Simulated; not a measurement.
# Liquid dimethylformamide at 298 K: density of states

Liquid dimethylformamide at 298 K. The cell, 108 atoms, is a snapshot of molecular dynamics with a classical force field. Computed with PBE (a plane-wave cutoff of 420 eV and the Γ point alone). The curves show what each element contributes.

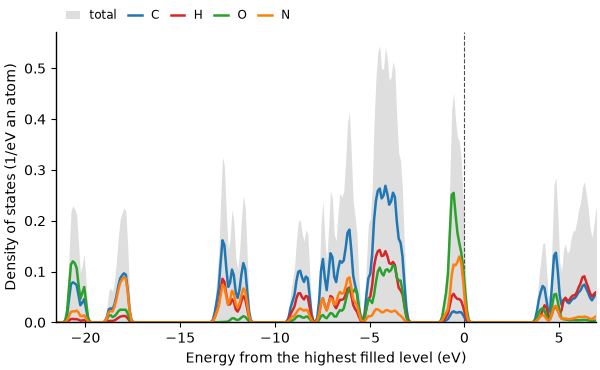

The gap between the highest filled and the lowest empty level is 3.9 eV. Only the Γ point was run; other k-points may narrow this a little. The uppermost 1.5 eV of filled states are mostly O p (about 55 %), then N p (25 %) and H s (15 %). In the first eV above the gap, C p has the largest share (about 40 %). Above the gap the curves fall short of the total, since atomic orbitals describe the empty states only in part. PBE as a rule gives too small a gap. This cell is one sample of the disorder; single levels at the edges of the gap, and with them its width, differ from sample to sample.

Measured cost: 14 s on 4 threads of Intel Xeon Platinum 8259CL at 2.50GHz (Skylake/Cascade Lake), shared host (SCF and DOS, PBE+D3(BJ), H7C3NO, 108 atoms, k-mesh 1×1×1, cutoff 420 eV).
